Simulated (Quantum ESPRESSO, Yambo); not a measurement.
Related calculations, starting from GaN (honeycomb monolayer).

The cell holds 2 atoms: 1 Ga and 1 N. Cell: a = 3.214 Å, b = 3.214 Å, c = 14.000 Å, α = 90.0°, β = 90.0°, γ = 120.0°. Vacuum lies along c.

```
Ga N
1.0
     3.21373    0.00000    0.00000
    -1.60687    2.78318    0.00000
     0.00000    0.00000   14.00000
Ga N
1 1
Direct
  0.33333 0.66667 0.50005
  0.66667 0.33333 0.49995
```

The structure was relaxed with PBE. The runs that relaxed it are not among those shown.

Binding of the lowest exciton below the direct gap on several meshes. Program: Yambo 5.3.0.

```
    run  100 / in-plane k points  binding (eV)
27×27×1                   0.1372         1.144
21×21×1                   0.2268         1.139
18×18×1                   0.3086         1.141
15×15×1                   0.4444         1.153
  9×9×1                    1.235         1.352
  6×6×1                    2.778         1.654
```

Question: Fit the values against 100 / in-plane k points by a straight line and predict the withheld run, 12×12×1 (100 / in-plane k points = 0.6944). How good is the prediction?

Least squares: the means are x = 0.8549 and y = 1.264 eV; Σ(x − x̄)(y − ȳ) = 1.06 and Σ(x − x̄)² = 5.218, so the slope is 0.2032.

binding: 1.090 +0.2032 x eV, with an r.m.s. residual of 0.017 eV. It predicts 1.231 eV; the run gave 1.205 eV, a miss of −0.026 eV, 5 % of the range of the series. The prediction is good.

With all rows in place the slope between neighbours lies between -0.05511 and +0.2718, so the series is no line and its intercept is not to be trusted.

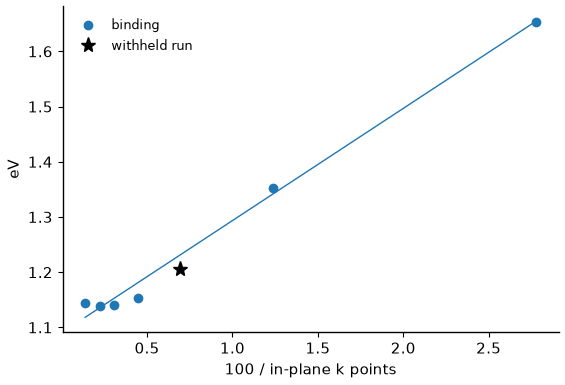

The fit and the withheld run.

Limits: not at the basis limit; no spin-orbit coupling.

Measured cost of this study's runs, whether or not they are used above (PBE, GaN, 2 atoms, cutoff 104 Ry), on shared hosts:

| program | run | k-mesh | bands | hardware | wall time |
| --- | --- | --- | --- | --- | --- |
| Quantum ESPRESSO's pw.x | SCF | 12×12×1 | – | 8 MPI ranks of Intel Xeon 6975P-C (Granite Rapids) | 22 s |
| Quantum ESPRESSO's pw.x | states at fixed density | 9×9×1 | 27 | 8 MPI ranks of Intel Xeon 6975P-C (Granite Rapids) | 5.1 s |
| Quantum ESPRESSO's pw.x | states at fixed density | 12×12×1 | 27 | 8 MPI ranks of Intel Xeon 6975P-C (Granite Rapids) | 7.5 s |
| Quantum ESPRESSO's pw.x | states at fixed density | 15×15×1 | 27 | 8 MPI ranks of Intel Xeon 6975P-C (Granite Rapids) | 10 s |
| Quantum ESPRESSO's pw.x | states at fixed density | 18×18×1 | 27 | 8 MPI ranks of Intel Xeon 6975P-C (Granite Rapids) | 13 s |
| Quantum ESPRESSO's pw.x | states at fixed density | 21×21×1 | 27 | 8 MPI ranks of Intel Xeon 6975P-C (Granite Rapids) | 14 s |
| Quantum ESPRESSO's pw.x | states at fixed density | 27×27×1 | 27 | 8 MPI ranks of Intel Xeon 6975P-C (Granite Rapids) | 21 s |

Each time is that of one step. Some steps read the files of earlier runs, which need not all be listed here.

[Paths, hosts, dates, memory and timing lines, banners, echoed tables and standing remarks are left out of the program output.]

[Logs are printed without paths, hosts, clocks, repeated set-up lines and the standing remarks that a program may print on its own settings, such as how far it seeks lower states.]

[Runs of the session that timed out or met a known fault of the program may be left out.]

[Hosts, paths, dates, database ids (printed as entryN), source tags and the programs' standing remarks are cut or masked in the printed files.]

[This study's Quantum ESPRESSO runs used version 7.5.]
